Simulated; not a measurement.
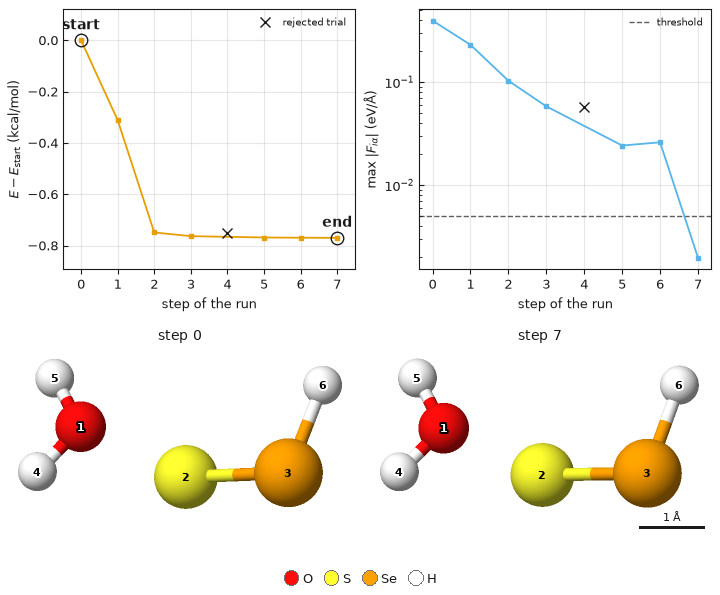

First and last geometry of a relaxation of H₃SeSO (charge +1), with the history of the run. Style: ball-and-stick. Shown face on.

All numbers below come from RKS PBE0-D4/def2-TZVP. (force threshold 0.005 eV/Å; at most 200 steps)

Q: Read the history and describe the run.

A: It converged. After 6 accepted moves (7 points after the start) the energy has fallen by 0.77 kcal/mol. The largest force component goes from 0.4 to 0.002 eV/Å. The line search rejected the trial step at point 4 of the run. The largest move after the best rigid fit is that of S2, 0.067 Å. By element the largest moves are S 0.067 Å, O 0.064 Å, H 0.051 Å, Se 0.028 Å. Near-neighbour distances that change, for instance: O1–S2 2.144 → 2.014 Å, S2–Se3 2.033 → 2.059 Å, Se3–H6 1.480 → 1.484 Å. Bond angles that change, for instance: S2–Se3–H6 101.1° → 98.4°.

```tsv
step	E − E(0), kcal/mol	largest force component, eV/Å	note
0	0.00	0.3976	
1	-0.31	0.2313	
2	-0.75	0.1036	
3	-0.76	0.0584	
4	-0.75	0.0572	rejected
5	-0.77	0.0243	
6	-0.77	0.0261	
7	-0.77	0.0020
```

Run time: the PBE0-D4/def2-TZVP relaxation behind this (6 atoms in its input) took 27 s of wall time on 2 threads of Arm Neoverse V1. The command was `dft run in.yaml --threads 2 --pin off --events-out ev --progress --plain --max-ram 4352MiB`. The host was shared, and the program was a development build.
